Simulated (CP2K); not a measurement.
# BLYP-D3(BJ)/DZVP-MOLOPT-SR-GTH (core potential) run of C3H7B (SMILES C=CBC)

What is the vertical ionisation energy of C3H7B at BLYP-D3(BJ)/DZVP-MOLOPT-SR-GTH (core potential)? 

The results are computed with CP2K 2026.2.

### 1 The system as given

C3H7B has 11 atoms, charge 0, and is taken as a singlet. As SMILES, `C=CBC`. Geometry: relaxed at PBE0-D4/def2-TZVP. This is one conformer, not always the lowest.

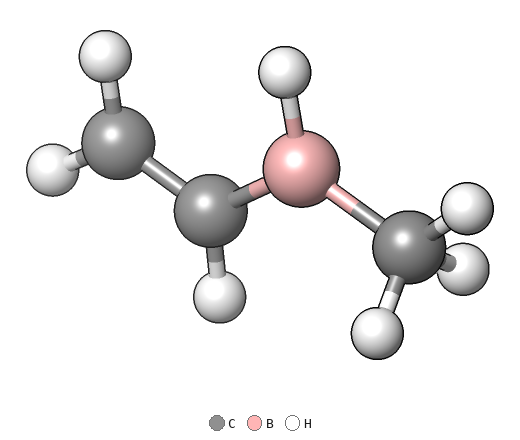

Viewed from a chosen angle; carbon grey, boron pink, hydrogen white.

### 2 The energy at BLYP-D3(BJ)/DZVP-MOLOPT-SR-GTH (core potential)

Contents of mol.inp:

```
&GLOBAL
 PROJECT mol
 RUN_TYPE ENERGY
 PRINT_LEVEL MEDIUM
&END GLOBAL
&FORCE_EVAL
 METHOD Quickstep
 &DFT
  BASIS_SET_FILE_NAME BASIS_MOLOPT
  POTENTIAL_FILE_NAME GTH_POTENTIALS
  &QS
   METHOD GPW
   EPS_DEFAULT 1.0E-10
  &END QS
  &MGRID
   CUTOFF 400
   REL_CUTOFF 50
   NGRIDS 4
  &END MGRID
  &POISSON
   PERIODIC NONE
   POISSON_SOLVER MULTIPOLE
  &END POISSON
  &SCF
   SCF_GUESS ATOMIC
   EPS_SCF 1.0E-06
   MAX_SCF 80
   ADDED_MOS 10
   &DIAGONALIZATION
    ALGORITHM STANDARD
   &END DIAGONALIZATION
   &MIXING
    METHOD BROYDEN_MIXING
    ALPHA 0.4
    NBUFFER 8
   &END MIXING
  &END SCF
  &XC
   &XC_FUNCTIONAL BLYP
   &END XC_FUNCTIONAL
   &VDW_POTENTIAL
    POTENTIAL_TYPE PAIR_POTENTIAL
    &PAIR_POTENTIAL
     TYPE DFTD3(BJ)
     PARAMETER_FILE_NAME dftd3.dat
     REFERENCE_FUNCTIONAL BLYP
     R_CUTOFF 15
    &END PAIR_POTENTIAL
   &END VDW_POTENTIAL
  &END XC
  &PRINT
   &MOMENTS
    PERIODIC F
    REFERENCE COM
    MAX_MOMENT 1
   &END MOMENTS
   &MO ON
    ENERGIES T
    OCCUPATION_NUMBERS T
    NDIGITS 6
    &EACH
     QS_SCF 0
    &END EACH
    ADD_LAST NUMERIC
   &END MO
   &HIRSHFELD OFF
   &END HIRSHFELD
  &END PRINT
 &END DFT
 &SUBSYS
  &CELL
   ABC 12.5 9.6 10.6
   PERIODIC NONE
  &END CELL
  &COORD
   C     -1.811200     0.396800     0.970100
   C     -0.942800    -0.124700     0.097600
   B      0.556800     0.239600     0.148600
   C      1.587000    -0.368900    -0.853000
   H     -2.871700     0.158400     0.964800
   H     -1.475800     1.092700     1.734300
   H     -1.331100    -0.818800    -0.648500
   H      0.894500     1.017600     1.001800
   H      1.279900    -0.144300    -1.882900
   H      2.618100    -0.040700    -0.722200
   H      1.561700    -1.464800    -0.790200
  &END COORD
  &TOPOLOGY
   &CENTER_COORDINATES
   &END CENTER_COORDINATES
  &END TOPOLOGY
  &KIND C
   BASIS_SET DZVP-MOLOPT-SR-GTH-q4
   POTENTIAL GTH-BLYP-q4
  &END KIND
  &KIND B
   BASIS_SET DZVP-MOLOPT-SR-GTH-q3
   POTENTIAL GTH-BLYP-q3
  &END KIND
  &KIND H
   BASIS_SET DZVP-MOLOPT-SR-GTH-q1
   POTENTIAL GTH-BLYP-q1
  &END KIND
 &END SUBSYS
&END FORCE_EVAL
```

The run is started by

```sh
$ OMP_NUM_THREADS=1 cp2k.psmp mol.inp > mol.out
```

Standard output:

```text
CP2K| version string:                                       CP2K version 2026.2
[...]
 GLOBAL| Method name                                                        CP2K
[...]
 GLOBAL| Run type                                                         ENERGY
[...]
 DFT| Spin restricted Kohn-Sham (RKS) calculation                            RKS
 DFT| Multiplicity                                                             1
[...]
 DFT| Charge                                                                   0
[...]
 FUNCTIONAL| BECKE88:
 FUNCTIONAL| LYP:
[...]
 QS| Method:                                                                 GPW
[...]
 QS| Density cutoff [a.u.]:                                                200.0
[...]
 QS| Relative density cutoff [a.u.]:                                        25.0
[...]
                             - Atoms:                                         11
[...]
                             - Spherical basis functions:                     87
[...]
 Number of electrons:                                                         22
[...]
     1 NoMix/Diag. 0.40E+00    1.3     1.35357495       -22.7133527280 -2.27E+01
[...]
    18 Broy./Diag. 0.40E+00    1.7     0.00000076       -23.9415893764  7.46E-06
  *** SCF run converged in    18 steps ***
[...]
  Overlap energy of the core charge distribution:               0.00000472988216
  Self energy of the core charge distribution:                -55.91313207979747
  Core Hamiltonian energy:                                     18.13884949907298
  Hartree energy:                                              22.54018098470652
  Exchange-correlation energy:                                 -8.69356939269297
  Dispersion energy:                                           -0.01392311758734
  Total energy:                                               -23.94158937641613
[...]
                     Mulliken Population Analysis
 #  Atom  Element  Kind  Atomic population                           Net charge
       1     C        1          4.069016                             -0.069016
       2     C        1          4.052394                             -0.052394
       3     B        2          2.929395                              0.070605
       4     C        1          4.327557                             -0.327557
       5     H        3          0.952305                              0.047695
       6     H        3          0.953407                              0.046593
       7     H        3          0.951811                              0.048189
       8     H        3          0.950428                              0.049572
       9     H        3          0.935877                              0.064123
      10     H        3          0.942021                              0.057979
      11     H        3          0.935789                              0.064211
 # Total charge                             22.000000                 -0.000000
[...]
 ENERGY| Total FORCE_EVAL ( QS ) energy [hartree]            -23.941589376416129
[...]
```

Run time: 32 s. Hardware: 1 thread of Arm Neoverse V1, shared host; peak memory 1.8 GiB.

### 3 The doublet cation

Contents of job.inp:

```
&GLOBAL
    PROJECT_NAME job
    RUN_TYPE ENERGY
    PRINT_LEVEL MEDIUM
&END GLOBAL
&FORCE_EVAL
    METHOD QUICKSTEP
    &DFT
        BASIS_SET_FILE_NAME BASIS_MOLOPT
        POTENTIAL_FILE_NAME GTH_POTENTIALS
        CHARGE 1
        MULTIPLICITY 2
        UNRESTRICTED_KOHN_SHAM T
        &QS
            METHOD GPW
            EPS_DEFAULT 1.0E-10
        &END QS
        &MGRID
            CUTOFF 400
            REL_CUTOFF 50
            NGRIDS 4
        &END MGRID
        &POISSON
            PERIODIC NONE
            POISSON_SOLVER MULTIPOLE
        &END POISSON
        &SCF
            SCF_GUESS ATOMIC
            EPS_SCF 1.0E-05
            MAX_SCF 40
            &OT ON
                MINIMIZER DIIS
                PRECONDITIONER FULL_ALL
            &END OT
            &OUTER_SCF
                EPS_SCF 1.0E-05
                MAX_SCF 2
            &END OUTER_SCF
        &END SCF
        &XC
            &XC_FUNCTIONAL BLYP
            &END XC_FUNCTIONAL
            &VDW_POTENTIAL
                POTENTIAL_TYPE PAIR_POTENTIAL
                &PAIR_POTENTIAL
                    TYPE DFTD3(BJ)
                    PARAMETER_FILE_NAME dftd3.dat
                    REFERENCE_FUNCTIONAL BLYP
                    R_CUTOFF 15
                &END PAIR_POTENTIAL
            &END VDW_POTENTIAL
        &END XC
        &PRINT
            &MOMENTS
                PERIODIC F
                REFERENCE COM
                MAX_MOMENT 1
            &END MOMENTS
            &MO_CUBES
                NLUMO 2
                NHOMO -1
                WRITE_CUBE F
            &END MO_CUBES
            &HIRSHFELD OFF
            &END HIRSHFELD
        &END PRINT
    &END DFT
    &SUBSYS
        &CELL
            ABC [angstrom] 12.5 9.6 10.6
            PERIODIC NONE
        &END CELL
        &COORD
            C     -1.811200     0.396800     0.970100
            C     -0.942800    -0.124700     0.097600
            B      0.556800     0.239600     0.148600
            C      1.587000    -0.368900    -0.853000
            H     -2.871700     0.158400     0.964800
            H     -1.475800     1.092700     1.734300
            H     -1.331100    -0.818800    -0.648500
            H      0.894500     1.017600     1.001800
            H      1.279900    -0.144300    -1.882900
            H      2.618100    -0.040700    -0.722200
            H      1.561700    -1.464800    -0.790200
        &END COORD
        &TOPOLOGY
            &CENTER_COORDINATES
            &END CENTER_COORDINATES
        &END TOPOLOGY
        &KIND C
            BASIS_SET DZVP-MOLOPT-SR-GTH-q4
            POTENTIAL GTH-BLYP-q4
        &END KIND
        &KIND B
            BASIS_SET DZVP-MOLOPT-SR-GTH-q3
            POTENTIAL GTH-BLYP-q3
        &END KIND
        &KIND H
            BASIS_SET DZVP-MOLOPT-SR-GTH-q1
            POTENTIAL GTH-BLYP-q1
        &END KIND
    &END SUBSYS
&END FORCE_EVAL
```

The run is started by

```sh
$ OMP_NUM_THREADS=1 cp2k.psmp job.inp > job.out
```

Standard output:

```text
CP2K| version string:                                       CP2K version 2026.2
[...]
 GLOBAL| Method name                                                        CP2K
[...]
 GLOBAL| Run type                                                         ENERGY
[...]
 DFT| Spin unrestricted (spin-polarized) Kohn-Sham calculation               UKS
 DFT| Multiplicity                                                             2
[...]
 DFT| Charge                                                                   1
[...]
 FUNCTIONAL| BECKE88:
 FUNCTIONAL| LYP:
[...]
 QS| Method:                                                                 GPW
[...]
 QS| Density cutoff [a.u.]:                                                200.0
[...]
 QS| Relative density cutoff [a.u.]:                                        25.0
[...]
                             - Atoms:                                         11
[...]
                             - Spherical basis functions:                     87
[...]
 Number of electrons:                                                         11
[...]
     1 OT DIIS     0.15E+00    2.6     0.10695493       -21.5414559092 -2.15E+01
[...]
    26 OT DIIS     0.15E+00    2.8     0.00000699       -23.5726384113 -8.37E-08
  *** SCF run converged in    26 steps ***
[...]
  Overlap energy of the core charge distribution:               0.00000472988216
  Self energy of the core charge distribution:                -55.91313207979747
  Core Hamiltonian energy:                                     17.86162840823841
  Hartree energy:                                              22.87223434339922
  Exchange-correlation energy:                                 -8.37945069541530
  Dispersion energy:                                           -0.01392311758734
  Total energy:                                               -23.57263841128032
[...]
                     Mulliken Population Analysis
 #  Atom  Element  Kind  Atomic population (alpha,beta) Net charge  Spin moment
       1     C        1         2.081546     1.771277     0.147177     0.310269
       2     C        1         2.120338     1.772183     0.107478     0.348155
       3     B        2         1.385780     1.310954     0.303266     0.074826
       4     C        1         2.163715     2.058757    -0.222472     0.104958
       5     H        3         0.449946     0.456621     0.093433    -0.006676
       6     H        3         0.453508     0.458630     0.087862    -0.005121
       7     H        3         0.456661     0.448164     0.095175     0.008498
       8     H        3         0.505409     0.401393     0.093198     0.104016
       9     H        3         0.476160     0.417151     0.106689     0.059008
      10     H        3         0.456923     0.451029     0.092047     0.005894
      11     H        3         0.450012     0.453840     0.096147    -0.003828
 # Total charge and spin       11.000000    10.000000     1.000000     1.000000
[...]
 HOMO - LUMO gap [eV] :    0.090008
 ENERGY| Total FORCE_EVAL ( QS ) energy [hartree]            -23.572638411280320
[...]
```

Wall time 3.2 min (1 thread of Arm Neoverse V1, shared host); peak memory 1.3 GiB.

### 4 What came out

Level: BLYP-D3(BJ)/DZVP-MOLOPT-SR-GTH (core potential).

| quantity | value |
| --- | --- |
| singlet C3H7B: total energy | -23.94159 Eh |
| singlet C3H7B: dipole moment | 0.77 D |
| singlet C3H7B: HOMO energy | -6.75 eV |
| singlet C3H7B: LUMO energy | -2.16 eV |
| singlet C3H7B: HOMO–LUMO gap | 4.60 eV |
| singlet C3H7B: dispersion energy | -36.56 kJ/mol |
| doublet cation: total energy | -23.57264 Eh |
| doublet cation: HOMO energy (highest over α and β) | -13.27 eV |
| doublet cation: LUMO energy (lowest over α and β) | -13.18 eV |
| doublet cation: dispersion energy | -36.56 kJ/mol |
| doublet cation: ⟨S²⟩ | 0.754 |
| vertical ionisation energy (to the doublet cation) | 10.040 eV |

What this shows: Removing an electron at fixed nuclei costs 10.04 eV (232 kcal/mol). The negative HOMO energy of the first species, 6.75 eV, lies 3.29 eV below that difference.
